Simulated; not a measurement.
Run report: LaCu₂, single-point calculation (part 1 of 2)

The run: single-point calculation of LaCu₂ (P6/mmm, 24 atoms in the cell). Method and program: DFT PBEsol, scalar-relativistic, plane waves, PAW, no spin polarisation.

The structure was built on a prototype by a generator; it need not be a known phase. It belongs to a series of runs on one base structure; here: the perfect crystal in a cell of 24 atoms. Figures and captions count atoms from 1; the log counts them from 0 in places.

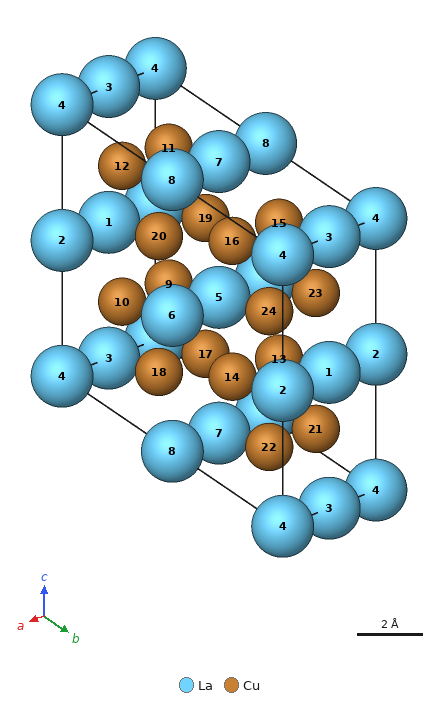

**Figure 1.** The structure (spheres-only view of the cell of the calculation, seen slightly off an axis; atoms are numbered from 1 in the order of the input). An atom can appear more than once, as a periodic image.

**Input file**
```yaml
crystal:
  lattice:
    - [0.0, 0.0, 7.624606106]
    - [8.4968508797, 0.0, 0.0]
    - [-4.2484254399, 7.358488714, 0.0]
  atoms:
    - { symbol: La, position: [0.5, 0.0, 0.5] }
    - { symbol: La, position: [0.0, 0.0, 0.5] }
    - { symbol: La, position: [0.5, 0.0, 0.0] }
    - { symbol: La, position: [0.0, 0.0, 0.0] }
    - { symbol: La, position: [0.5, 0.5, 0.5] }
    - { symbol: La, position: [0.0, 0.5, 0.5] }
    - { symbol: La, position: [0.5, 0.5, 0.0] }
    - { symbol: La, position: [0.0, 0.5, 0.0] }
    - { symbol: Cu, position: [0.25, 0.1666666667, 0.3333333333] }
    - { symbol: Cu, position: [0.75, 0.1666666667, 0.3333333333] }
    - { symbol: Cu, position: [0.25, 0.1666666667, 0.8333333333] }
    - { symbol: Cu, position: [0.75, 0.1666666667, 0.8333333333] }
    - { symbol: Cu, position: [0.25, 0.6666666667, 0.3333333333] }
    - { symbol: Cu, position: [0.75, 0.6666666667, 0.3333333333] }
    - { symbol: Cu, position: [0.25, 0.6666666667, 0.8333333333] }
    - { symbol: Cu, position: [0.75, 0.6666666667, 0.8333333333] }
    - { symbol: Cu, position: [0.25, 0.3333333333, 0.1666666667] }
    - { symbol: Cu, position: [0.75, 0.3333333333, 0.1666666667] }
    - { symbol: Cu, position: [0.25, 0.3333333333, 0.6666666667] }
    - { symbol: Cu, position: [0.75, 0.3333333333, 0.6666666667] }
    - { symbol: Cu, position: [0.25, 0.8333333333, 0.1666666667] }
    - { symbol: Cu, position: [0.75, 0.8333333333, 0.1666666667] }
    - { symbol: Cu, position: [0.25, 0.8333333333, 0.6666666667] }
    - { symbol: Cu, position: [0.75, 0.8333333333, 0.6666666667] }
basis:
  ecutwfc: 420
  xc_grid: 2
kpoints:
  mp_grid: { grid: [3, 3, 3], shift: [0.0, 0.0, 0.0] }
hamiltonian:
  xc: pbesol
scf:
  occupations: { method: gaussian, width: 0.05 }
output:
  forces: true
  stress: true
  eigenvalues: true
```

Launched with:
```bash
dft run input.yaml --threads 8 --pin off --max-ram 14336MiB --backend cpu --events-out ev --progress --plain --runs-dir out
```

**The program's output**
```
Engine: dft, x86_64-unknown-linux-gnu
Pseudopotentials: kind: paw
Pseudopotential: La, paw, valence charge 11, recommended cutoff 420 eV (normal), La.paw
Pseudopotential: Cu, paw, valence charge 19, recommended cutoff 420 eV (normal), Cu.paw
Functional definition: PBEsol
  exchange = pbesol_x
  correlation = pbesol_c
Crystal: 24 atoms, lattice volume = 476.721 Å³
Basis set: ecut = 420 eV, 9331 PW (Γ), exchange–correlation on 108×120×120 points (8 copies of the dense FFT grid, shifted against one another)
Bands: 236, of which v1, the nominal top of the filled ones, is band 196 counted from 1 (195 counted from 0)
Symmetry: 192 space group operations
Space group: P6/mmm (ITA 191), of the structure as read, at distance tolerance 7.8e-5 Å
k-points: 6 of 27
Non-local potential: La, projectors of the file, l = 0: 3, l = 1: 2, l = 2: 2, l = 3: 3
Non-local potential: Cu, projectors of the file, l = 0: 3, l = 1: 2, l = 2: 3, l = 3: 1
PAW form: soft (Blöchl's): semilocal exchange-correlation on the pseudo side does not see the compensation charge
PAW frozen core: La, regenerated for the run's functional, and the local potential with it (the file was generated under x = pbe(κ = 0.804, μ = 0.2195149727645171), c = pbe(β = 0.06672455060314922))
PAW frozen core: Cu, regenerated for the run's functional, and the local potential with it (the file was generated under x = pbe(κ = 0.804, μ = 0.2195149727645171), c = pbe(β = 0.06672455060314922))
PAW one-centre angular grid: La, 590 points (default); XC on 64 Gauss nodes
PAW one-centre angular grid: Cu, 590 points (default); XC on 64 Gauss nodes
Initial density: superposition of atomic densities (neutral atoms: chi_scale 0, normalization atom), corrected by the library's trained network
Initial wavefunctions: pseudopotential atomic-orbital guess
Functional: x = pbesol(κ = 0.804, μ = 0.12345679012345678), c = pbesol(β = 0.046)
SCF iter   1: F=—  HF=-154714.780764 eV  |F-HF|=—  |Δ(HF+E_count)|=         —  Δρ=1.59e-2  dr2=7.54e-1  ethr=1.77e-3  ⟨swp⟩=6.7  Hψ=5368  notcnv=0  defer=3
preconditioner: auto → Resta (q_TF=auto, 2.641 Å⁻¹)  ε∞=15.8  [insulator: Δε(μ)=0.220 eV  Ē_g=6.968 eV  σ=0.050 eV  W_gap=0.64  n_scr=150 (ndim 8)  ℏωp=26.8 eV  f_vac=0.000  D(μ)=24.61/eV (n_scr^D=228)  ε∞_Penn≈15.8]
SCF iter   2: F=—  HF=-154714.658063 eV  |F-HF|=—  |Δ(HF+E_count)|=   1.23e-1  Δρ=1.96e-3  dr2=8.66e-3  ethr=1.92e-4  ⟨swp⟩=2.0  Hψ=2860  notcnv=0  defer=180
SCF iter   3: F=—  HF=-154714.648040 eV  |F-HF|=—  |Δ(HF+E_count)|=   1.00e-2  Δρ=1.72e-3  dr2=1.22e-2  ethr=2.21e-6  ⟨swp⟩=2.0  Hψ=2455  notcnv=0  defer=127
automatic band count: iteration 3 solves 227 bands in place of 236: the levels show a gap, and the empty bands left out lie too high to hold charge; the band table lists the bands solved (type scf.n_extra_bands for more)
SCF iter   4: F=—  HF=-154714.645599 eV  |F-HF|=—  |Δ(HF+E_count)|=   2.44e-3  Δρ=3.50e-4  dr2=7.26e-4  ethr=2.21e-6  ⟨swp⟩=2.0  Hψ=1707  notcnv=0  defer=127
SCF iter   5: F=—  HF=-154714.645600 eV  |F-HF|=—  |Δ(HF+E_count)|=   8.36e-7  Δρ=2.50e-4  dr2=2.07e-4  ethr=1.85e-7  ⟨swp⟩=2.0  Hψ=2391  notcnv=0  defer=127
SCF iter   6: F=—  HF=-154714.645470 eV  |F-HF|=—  |Δ(HF+E_count)|=   1.30e-4  Δρ=3.35e-5  dr2=4.16e-6  ethr=5.29e-8  ⟨swp⟩=2.0  Hψ=1759  notcnv=0  defer=127
SCF iter   7: F=—  HF=-154714.645045 eV  |F-HF|=—  |Δ(HF+E_count)|=   4.25e-4  Δρ=6.87e-6  dr2=1.30e-7  ethr=1.06e-9  ⟨swp⟩=2.0  Hψ=1994  notcnv=0  defer=127
SCF iter   8: F=-154714.645045 eV  HF=-154714.645045 eV  |F-HF|=8.44e-10  |Δ(HF+E_count)|=   1.39e-8  Δρ=9.24e-7  dr2=3.59e-9  ethr=2.55e-11  ⟨swp⟩=11.5  Hψ=5844  notcnv=0
SCF 1 converged in 8 iterations: F = -154714.645045 eV  dr2 = 3.59e-9
  greatest PAW one-centre occupation: 1.000 electrons in one spin orbital (limit 2), on the Cu atom at site 23 (counted from 0), in its partial waves of l = 0
```

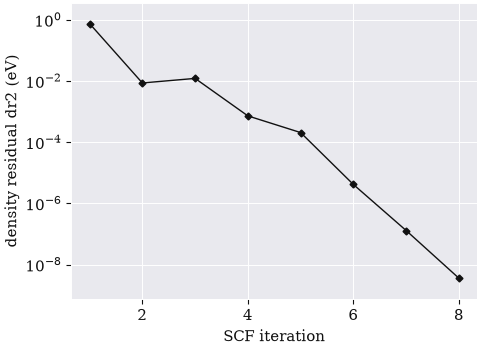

**Figure 2.** Convergence of the self-consistent field: density residual dr2 against the SCF iteration. The residual falls almost steadily, with no more than small rises.

```
SCF converged after 8 iterations
Free energy (F): -154714.645045 eV
Harris-Foulkes:  -154714.645045 eV  (|F-HF|=8.44e-10)
Internal energy: -154714.612758 eV  (E = F + TS)
E sigma→0 (E₀):  -154714.628901 eV
Entropy (-TS):   -0.032287 eV (-1.345 meV/atom)
Fermi energy:    13.307322 eV
--- Per-component energies (eV) ---
  E_band       = -6965.383301
  E_kinetic    = 6353.290580
  E_local      = -86875.185979  (includes V_loc(G=0)·N_el)
  E_nonlocal   = 7001.540817
  E_hartree    = 38620.883009
  E_xc         = -2531.708724
  E_vxc        = -3024.572608  (∫ρ·V_xc dr)
  E_paw        = -68623.892779  (= ΣΔE_a)
  E_vpaw       = -7662.224752  (= ΣTr[D̂ρ^β])
  E_aug_tail   = 0.004214  (compensation charges beyond the density's cutoff)
  E_ewald      = -48664.199206
  E_core_change = 4.655311  (= ΣΔE_core)
  E_smearing   = -0.032287  (= −TS)
  E_closure    = -0.000000  (closes the sum)
  Σ components = -154714.645045   (vs F -154714.645045, Δ=0.00e0)
--- Forces (eV/Å), atoms counted from 1 ---
  atom   1  La    -0.00000000     0.00000000    -0.00000000
  atom   2  La     0.00000000    -0.00000000     0.00000000
  atom   3  La     0.00000000    -0.00000000    -0.00000000
  atom   4  La     0.00000000    -0.00000000     0.00000000
  atom   5  La    -0.00000000     0.00000000    -0.00000000
  atom   6  La    -0.00000000     0.00000000    -0.00000000
  atom   7  La     0.00000000     0.00000000    -0.00000000
  atom   8  La     0.00000000    -0.00000000    -0.00000000
  atom   9  Cu    -0.00000000     0.00000000     0.00000000
  atom  10  Cu     0.00000000     0.00000000    -0.00000000
  atom  11  Cu     0.00000000     0.00000000    -0.00000000
  atom  12  Cu     0.00000000     0.00000000     0.00000000
  atom  13  Cu     0.00000000     0.00000000    -0.00000000
  atom  14  Cu     0.00000000     0.00000000     0.00000000
  atom  15  Cu    -0.00000000     0.00000000    -0.00000000
  atom  16  Cu     0.00000000     0.00000000    -0.00000000
  atom  17  Cu    -0.00000000    -0.00000000     0.00000000
  atom  18  Cu    -0.00000000    -0.00000000    -0.00000000
  atom  19  Cu    -0.00000000    -0.00000000    -0.00000000
  atom  20  Cu    -0.00000000    -0.00000000     0.00000000
  atom  21  Cu    -0.00000000    -0.00000000    -0.00000000
  atom  22  Cu    -0.00000000    -0.00000000     0.00000000
  atom  23  Cu     0.00000000    -0.00000000     0.00000000
  atom  24  Cu    -0.00000000    -0.00000000     0.00000000
  max |Σ_I F_I| component: 2.23e-17 eV/Å
--- Stress (GPa, compression-positive) ---
        0.459250      -0.000000      -0.000000
       -0.000000       0.459250       0.000000
        0.000000      -0.000000      -0.881882
  P = ⅓ Tr σ = 0.0122 GPa (0.122 kbar)
--- Band table (eV; the first three rows and the last of 6) ---
  k-point 0: bands = ["-99.1254", "-99.1253", "-99.1213", "-99.1213", "-99.1213", "-99.1213", "-99.1213", "-99.1213", "-99.1172", "-99.1172", "-99.1172", "-99.1172", "-99.1172", "-99.1172", "-99.1131", "-99.1130", "-56.6631", "-56.6631", "-56.6631", "-56.6631", "-56.6631", "-56.6631", "-56.6627", "-56.6625", "-56.6590", "-56.6590", "-56.6590", "-56.6590", "-56.6586", "-56.6586", "-56.6586", "-56.6584", "-56.6584", "-56.6584", "-56.6545", "-56.6545", "-56.6545", "-56.6544", "-56.6544", "-56.6544",
      "-56.6505", "-56.6503", "-56.6427", "-56.6427", "-56.6427", "-56.6426", "-56.6426", "-56.6426", "-56.6140", "-56.6140", "-56.6140", "-56.6139", "-56.6139", "-56.6139", "-56.5974", "-56.5974", "-56.5974", "-56.5974", "-56.5934", "-56.5934", "-56.5934", "-56.5933", "-56.5933", "-56.5933", "-19.0771", "-19.0428", "-19.0428", "-19.0428", "-19.0156", "-18.9857", "-18.9857", "-18.9857", "-3.3477", "-3.2133", "-3.2133", "-3.2133", "-3.1292", "-3.1292", "-3.1292", "-2.9705",
      "-2.9705", "-2.9705", "-2.7534", "-2.7534", "-2.7534", "-2.6742", "-2.6742", "-2.6742", "-2.6566", "-2.6566", "-2.5704", "-2.5704", "-2.5382", "-2.4970", "-2.4970", "-2.4970", "6.8384", "8.5014", "8.5014", "8.5014", "8.9281", "9.0890", "9.0890", "9.0890", "9.3891", "9.5008", "9.5008", "9.5008", "9.5452", "9.5452", "9.5452", "9.6818", "9.6818", "9.6821", "9.6821", "9.6821", "9.7648", "9.7648", "9.7648", "9.7785",
      "9.7785", "9.7785", "9.7958", "9.7958", "9.7958", "9.7959", "9.7959", "9.7959", "9.8319", "9.8319", "10.0047", "10.0047", "10.0047", "10.0534", "10.0534", "10.1041", "10.1041", "10.1897", "10.1897", "10.2613", "10.2613", "10.2613", "10.2634", "10.2634", "10.2634", "10.3015", "10.3015", "10.3080", "10.3080", "10.3080", "10.4986", "10.4986", "10.4986", "10.5624", "10.5785", "10.5785", "10.5785", "10.6104", "10.6104", "10.6104",
      "10.7027", "10.7027", "10.7123", "10.7293", "10.7293", "10.7293", "10.8168", "10.8504", "10.8504", "10.8504", "10.8770", "10.8770", "10.9221", "10.9230", "10.9230", "10.9230", "11.0478", "11.0478", "11.0478", "11.0750", "11.0750", "11.0750", "11.4394", "11.4394", "11.4394", "11.8063", "11.8063", "11.8063", "12.5185", "12.5185", "12.5185", "12.7060", "12.7060", "12.7060", "12.7681", "12.7681", "12.7681", "13.6650", "13.6650", "13.9637",
      "14.0698", "14.0698", "14.0698", "14.6038", "14.6038", "14.6038", "14.6132", "14.6132", "14.6132", "14.8917", "14.8917", "14.8917", "15.0335", "15.0335", "15.1074", "15.1397", "15.2320", "15.4429", "15.4429", "15.4429", "15.4574", "15.4574", "15.4574", "15.4700", "15.4700", "15.4700", "15.4815"]
```

Cost: the PBEsol single point behind this (24 atoms in its input) took 2.1 s (wall time) on 8 threads of AMD EPYC 9R45 (Zen 5), with a peak memory of 3.2 GiB. The host was shared, so the time is rough. The program was a development build.
